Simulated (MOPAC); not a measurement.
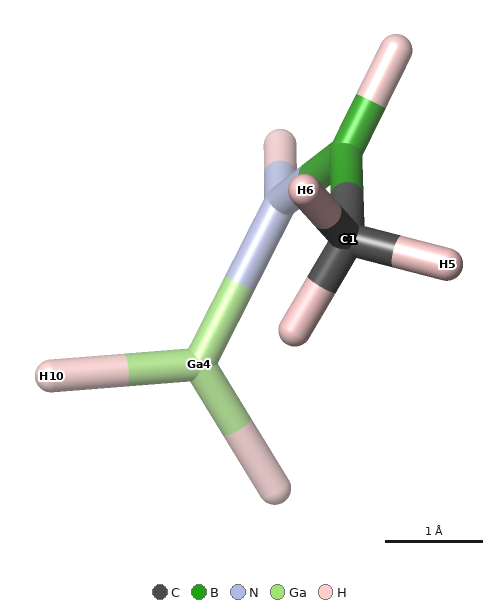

**Figure 1.** The structure as given in the input (stick view, seen at a tilt; atoms are numbered from 1 in the order of the input). Sticks mark near contacts.

**Run report: CH₇BGaN, energy and gradient calculation**

- system: CH₇BGaN, SMILES CB[NH][GaH2]
- method: PM3, closed shell (MOPAC 23.2.5)

The geometry comes from this level: GFN2-xTB.

Input file (job.mop)
```
DISP BONDS GRADIENTS 1SCF PM3 AUX(PRECISION=6) T=10M THREADS=1
CH7BGaN gradient

C     -1.196210 +1     0.849430 +1    -0.095680 +1
B     -0.574390 +1    -0.060030 +1     1.043370 +1
N      0.618780 +1    -0.733120 +1     0.741900 +1
Ga     1.492860 +1    -0.618020 +1    -0.909570 +1
H     -2.190670 +1     0.515920 +1    -0.387720 +1
H     -1.290950 +1     1.888330 +1     0.214740 +1
H     -0.557610 +1     0.827350 +1    -0.998190 +1
H     -1.086090 +1    -0.170150 +1     2.095090 +1
H      0.997420 +1    -1.309100 +1     1.488110 +1
H      2.630860 +1     0.433340 +1    -1.131970 +1
H      1.156010 +1    -1.623950 +1    -2.060080 +1
```

Machine: 1 thread of Arm Neoverse N1, 98 GiB of memory available, shared host.

Run as:
```bash
mopac job.mop
```

Output
```
MOPAC v23.2.5
PM3 CALCULATION RESULTS

 *  PM3        - The PM3 Hamiltonian to be used
 *  1SCF       - DO 1 SCF AND THEN STOP
 *  THREADS=1  - MULTI-THREADING NOT USED
 *  AUX        - OUTPUT AUXILIARY INFORMATION
 *  GRADIENTS  - ALL GRADIENTS TO BE PRINTED
 *  DISP       - PRINT DISPERSION AND HYDROGEN BOND ENERGIES
 *  BONDS      - FINAL BOND-ORDER MATRIX TO BE PRINTED
DISP BONDS GRADIENTS 1SCF PM3 AUX(PRECISION=6) T=10M THREADS=1
 CH7BGaN gradient

   ATOM   CHEMICAL          X               Y               Z
  NUMBER   SYMBOL      (ANGSTROMS)     (ANGSTROMS)     (ANGSTROMS)

     1       C         -1.19621000  *   0.84943000  *  -0.09568000  *
     2       B         -0.57439000  *  -0.06003000  *   1.04337000  *
     3       N          0.61878000  *  -0.73312000  *   0.74190000  *
     4      Ga          1.49286000  *  -0.61802000  *  -0.90957000  *
     5       H         -2.19067000  *   0.51592000  *  -0.38772000  *
     6       H         -1.29095000  *   1.88833000  *   0.21474000  *
     7       H         -0.55761000  *   0.82735000  *  -0.99819000  *
     8       H         -1.08609000  *  -0.17015000  *   2.09509000  *
     9       H          0.99742000  *  -1.30910000  *   1.48811000  *
    10       H          2.63086000  *   0.43334000  *  -1.13197000  *
    11       H          1.15601000  *  -1.62395000  *  -2.06008000  *

          CARTESIAN COORDINATES

    NO.       ATOM           X           Y           Z

     1         C         -1.1962      0.8494     -0.0957
     2         B         -0.5744     -0.0600      1.0434
     3         N          0.6188     -0.7331      0.7419
     4        Ga          1.4929     -0.6180     -0.9096
     5         H         -2.1907      0.5159     -0.3877
     6         H         -1.2910      1.8883      0.2147
     7         H         -0.5576      0.8274     -0.9982
     8         H         -1.0861     -0.1701      2.0951
     9         H          0.9974     -1.3091      1.4881
    10         H          2.6309      0.4333     -1.1320
    11         H          1.1560     -1.6240     -2.0601

           Empirical Formula: C H7 N B Ga  =    11 atoms

      MOLECULAR POINT GROUP   :   Cs

      RHF CALCULATION, NO. OF DOUBLY OCCUPIED LEVELS = 11

 -------------------------------------------------------------------------------
 DISP BONDS GRADIENTS 1SCF PM3 AUX(PRECISION=6) T=10M THREADS=1
 CH7BGaN gradient

     1SCF WAS SPECIFIED, SO BFGS WAS NOT USED
     SCF FIELD WAS ACHIEVED

                              PM3 CALCULATION

          FINAL HEAT OF FORMATION =         26.17315 KCAL/MOL =     109.50848 KJ/MOL

          TOTAL ENERGY            =     -12531.54827 KCAL/MOL = ELECTRONIC ENERGY + CORE-CORE REPULSION
          ENERGY OF ATOMS         =      12557.72143 KCAL/MOL
                              SUM =         26.17315 KCAL/MOL
          DISPERSION ENERGY       =          0.00000 KCAL/MOL
                              SUM =         26.17315 KCAL/MOL = FINAL HEAT OF FORMATION

          TOTAL ENERGY            =       -543.41937 EV
          ELECTRONIC ENERGY       =      -1759.06749 EV
          CORE-CORE REPULSION     =       1215.64812 EV
          COSMO AREA              =        120.17 SQUARE ANGSTROMS
          COSMO VOLUME            =        105.97 CUBIC ANGSTROMS

          GRADIENT NORM           =         93.97325          =       28.33400 PER ATOM
          IONIZATION POTENTIAL    =         10.464903 EV
          HOMO LUMO ENERGIES (EV) =        -10.465 -3.109
          NO. OF FILLED LEVELS    =         11
          MOLECULAR WEIGHT        =        113.6180         POINT GROUP:  Cs

          MOLECULAR DIMENSIONS (Angstroms)

            Atom       Atom       Distance
            H    10    H     8     4.95922
            H     6    H     9     4.10295
            H    11    H    10     2.52250

          SCF CALCULATIONS        =          1

          WALL-CLOCK TIME         =      0.016 SECONDS
          COMPUTATION TIME        =      0.014 SECONDS

          LARGEST ATOMIC GRADIENTS

          Atom     Label                     Cartesian Gradients           Cartesian Coordinates       |Gradient|
                                           X          Y          Z        X          Y          Z

             4      Ga                  45.652     -7.572    -54.657    1.49286   -0.61802   -0.90957     71.616
             1       C                 -19.995     19.622    -14.159   -1.19621    0.84943   -0.09568     31.390
             9       H                   3.364    -11.381     20.632    0.99742   -1.30910    1.48811     23.802
            11       H                   5.426     14.273     15.579    1.15601   -1.62395   -2.06008     21.815
            10       H                 -15.557    -15.010      2.288    2.63086    0.43334   -1.13197     21.738
             2       B                  -5.888     -3.987     18.900   -0.57439   -0.06003    1.04337     20.194
             3       N                 -10.583     11.429     -8.943    0.61878   -0.73312    0.74190     17.961
             8       H                  -5.610     -2.359     14.129   -1.08609   -0.17015    2.09509     15.384
             7       H                  -3.534     -2.013      9.885   -0.55761    0.82735   -0.99819     10.689
             6       H                  -0.005     -6.697     -4.082   -1.29095    1.88833    0.21474      7.843

       FINAL  POINT  AND  DERIVATIVES

   PARAMETER     ATOM    TYPE            VALUE        GRADIENT
      1          1  C    CARTESIAN X    -1.196210    -19.994695  KCAL/ANGSTROM
      2          1  C    CARTESIAN Y     0.849430     19.622465  KCAL/ANGSTROM
      3          1  C    CARTESIAN Z    -0.095680    -14.159370  KCAL/ANGSTROM
      4          2  B    CARTESIAN X    -0.574390     -5.888161  KCAL/ANGSTROM
      5          2  B    CARTESIAN Y    -0.060030     -3.987120  KCAL/ANGSTROM
      6          2  B    CARTESIAN Z     1.043370     18.900321  KCAL/ANGSTROM
      7          3  N    CARTESIAN X     0.618780    -10.582589  KCAL/ANGSTROM
      8          3  N    CARTESIAN Y    -0.733120     11.429274  KCAL/ANGSTROM
      9          3  N    CARTESIAN Z     0.741900     -8.942653  KCAL/ANGSTROM
     10          4 Ga    CARTESIAN X     1.492860     45.651840  KCAL/ANGSTROM
     11          4 Ga    CARTESIAN Y    -0.618020     -7.572353  KCAL/ANGSTROM
     12          4 Ga    CARTESIAN Z    -0.909570    -54.656785  KCAL/ANGSTROM
     13          5  H    CARTESIAN X    -2.190670      6.728839  KCAL/ANGSTROM
     14          5  H    CARTESIAN Y     0.515920      3.693770  KCAL/ANGSTROM
     15          5  H    CARTESIAN Z    -0.387720      0.426773  KCAL/ANGSTROM
     16          6  H    CARTESIAN X    -1.290950     -0.005389  KCAL/ANGSTROM
     17          6  H    CARTESIAN Y     1.888330     -6.696908  KCAL/ANGSTROM
     18          6  H    CARTESIAN Z     0.214740     -4.081551  KCAL/ANGSTROM
     19          7  H    CARTESIAN X    -0.557610     -3.533632  KCAL/ANGSTROM
     20          7  H    CARTESIAN Y     0.827350     -2.013190  KCAL/ANGSTROM
     21          7  H    CARTESIAN Z    -0.998190      9.885403  KCAL/ANGSTROM
     22          8  H    CARTESIAN X    -1.086090     -5.609506  KCAL/ANGSTROM
     23          8  H    CARTESIAN Y    -0.170150     -2.359115  KCAL/ANGSTROM
     24          8  H    CARTESIAN Z     2.095090     14.128825  KCAL/ANGSTROM
     25          9  H    CARTESIAN X     0.997420      3.364100  KCAL/ANGSTROM
     26          9  H    CARTESIAN Y    -1.309100    -11.380631  KCAL/ANGSTROM
     27          9  H    CARTESIAN Z     1.488110     20.631977  KCAL/ANGSTROM
     28         10  H    CARTESIAN X     2.630860    -15.557060  KCAL/ANGSTROM
     29         10  H    CARTESIAN Y     0.433340    -15.009597  KCAL/ANGSTROM
     30         10  H    CARTESIAN Z    -1.131970      2.287567  KCAL/ANGSTROM
     31         11  H    CARTESIAN X     1.156010      5.426253  KCAL/ANGSTROM
     32         11  H    CARTESIAN Y    -1.623950     14.273404  KCAL/ANGSTROM
     33         11  H    CARTESIAN Z    -2.060080     15.579492  KCAL/ANGSTROM

   ATOM   CHEMICAL          X               Y               Z
  NUMBER   SYMBOL      (ANGSTROMS)     (ANGSTROMS)     (ANGSTROMS)

     1       C         -1.19621000  *   0.84943000  *  -0.09568000  *
     2       B         -0.57439000  *  -0.06003000  *   1.04337000  *
     3       N          0.61878000  *  -0.73312000  *   0.74190000  *
     4      Ga          1.49286000  *  -0.61802000  *  -0.90957000  *
     5       H         -2.19067000  *   0.51592000  *  -0.38772000  *
     6       H         -1.29095000  *   1.88833000  *   0.21474000  *
     7       H         -0.55761000  *   0.82735000  *  -0.99819000  *
     8       H         -1.08609000  *  -0.17015000  *   2.09509000  *
     9       H          0.99742000  *  -1.30910000  *   1.48811000  *
    10       H          2.63086000  *   0.43334000  *  -1.13197000  *
    11       H          1.15601000  *  -1.62395000  *  -2.06008000  *

                             CARTESIAN COORDINATES

   1    C       -1.196210000     0.849430000    -0.095680000
   2    B       -0.574390000    -0.060030000     1.043370000
   3    N        0.618780000    -0.733120000     0.741900000
   4   Ga        1.492860000    -0.618020000    -0.909570000
   5    H       -2.190670000     0.515920000    -0.387720000
   6    H       -1.290950000     1.888330000     0.214740000
   7    H       -0.557610000     0.827350000    -0.998190000
   8    H       -1.086090000    -0.170150000     2.095090000
   9    H        0.997420000    -1.309100000     1.488110000
  10    H        2.630860000     0.433340000    -1.131970000
  11    H        1.156010000    -1.623950000    -2.060080000

           Empirical Formula: C H7 N B Ga  =    11 atoms

      MOLECULAR POINT GROUP   :   Cs

                  EIGENVALUES
 -32.39083 -27.74114 -19.09145 -17.04051 -15.68083 -14.29194 -13.15254 -12.60151
 -12.01908 -10.53154 -10.46490  -3.10880  -1.61150  -0.49570   0.00177   1.73527
   3.38161   3.78948   4.47542   4.66427   4.69091   5.22595   5.77134

              NET ATOMIC CHARGES AND DIPOLE CONTRIBUTIONS

  ATOM NO.   TYPE          CHARGE      No. of ELECS.   s-Pop       p-Pop
    1          C          -0.126210        4.1262     1.10458     3.02162
    2          B          -0.332922        3.3329     1.01334     2.31958
    3          N           0.023785        4.9762     1.35638     3.61984
    4         Ga           0.213063        2.7869     1.17164     1.61530
    5          H           0.065480        0.9345     0.93452
    6          H           0.064925        0.9351     0.93508
    7          H           0.029198        0.9708     0.97080
    8          H           0.077515        0.9225     0.92248
    9          H           0.041954        0.9580     0.95805
   10          H          -0.028529        1.0285     1.02853
   11          H          -0.028258        1.0283     1.02826
 DIPOLE           X         Y         Z       TOTAL
 POINT-CHG.     1.352    -0.434    -1.137     1.819
 HYBRID        -0.118    -0.060     0.332     0.357
 SUM            1.234    -0.495    -0.805     1.554

          ATOMIC ORBITAL ELECTRON POPULATIONS

     Atom    s        px        py        pz
    1  C   1.10458   1.00679   1.03108   0.98375
    2  B   1.01334   0.75142   0.66434   0.90383
    3  N   1.35638   1.20183   1.30959   1.10842
    4 Ga   1.17164   0.45641   0.56881   0.59008
    5  H   0.93452
    6  H   0.93508
    7  H   0.97080
    8  H   0.92248
    9  H   0.95805
   10  H   1.02853
   11  H   1.02826

          BONDING CONTRIBUTION OF EACH M.O.

  1.8793  1.8031  1.8173  2.0080  1.9863  2.0473  2.0161  2.0431  1.9133  2.0897
  1.6691 -0.2643 -1.6513 -1.9146 -2.1636 -1.6156 -1.9670 -1.9524 -1.9404 -1.9441
 -1.9312 -1.9696 -1.9587

            (VALENCIES)   BOND ORDERS

     1  C     (3.982)     2  B 1.025     6  H 0.968     5  H 0.968     7  H 0.925     4 Ga 0.055     9  H 0.018
                          3  N 0.017

     2  B     (3.748)     3  N 1.692     1  C 1.025     8  H 0.928     4 Ga 0.055     5  H 0.014     6  H 0.013

     3  N     (3.592)     2  B 1.692     9  H 0.948     4 Ga 0.834    10  H 0.033    11  H 0.033     1  C 0.017
                          5  H 0.013     6  H 0.012

     4 Ga     (2.969)    11  H 0.945    10  H 0.945     3  N 0.834     7  H 0.060     1  C 0.055     2  B 0.055
                          8  H 0.054     9  H 0.020

     5  H     (0.996)     1  C 0.968     2  B 0.014     3  N 0.013

     6  H     (0.996)     1  C 0.968     2  B 0.013     3  N 0.012

     7  H     (0.999)     1  C 0.925     4 Ga 0.060

     8  H     (0.994)     2  B 0.928     4 Ga 0.054

     9  H     (0.998)     3  N 0.948     4 Ga 0.020     1  C 0.018

    10  H     (0.999)     4 Ga 0.945     3  N 0.033

    11  H     (0.999)     4 Ga 0.945     3  N 0.033

 *                    *
 * JOB ENDED NORMALLY *
 *                    *

 TOTAL JOB TIME:             0.02 SECONDS

 == MOPAC DONE ==
```

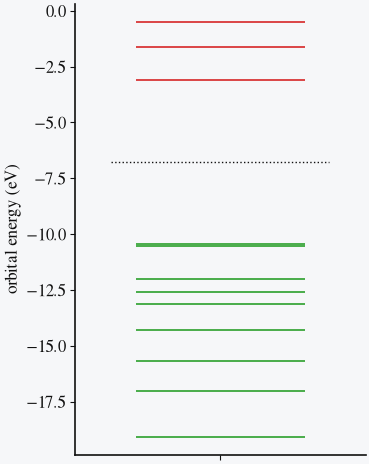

**Figure 2.** Orbital energies near the frontier; the dotted line parts filled from empty levels, and levels within 0.02 eV of each other stand side by side. Highest filled −10.46 eV, lowest empty −3.11 eV, 7.35 eV apart.

Summary

- outcome: converged
- total energy: −19.970294 hartree
- dispersion energy: 0.000000 hartree
- heat of formation: 26.17 kcal/mol
- basis functions: 23
- largest force: 3.106 eV/Å
- HOMO: −10.46 eV
- LUMO: −3.11 eV
- dipole moment: 1.55 D
- peak memory: 0.076 GiB

Notes

MOPAC's energies along a path are heats of formation.
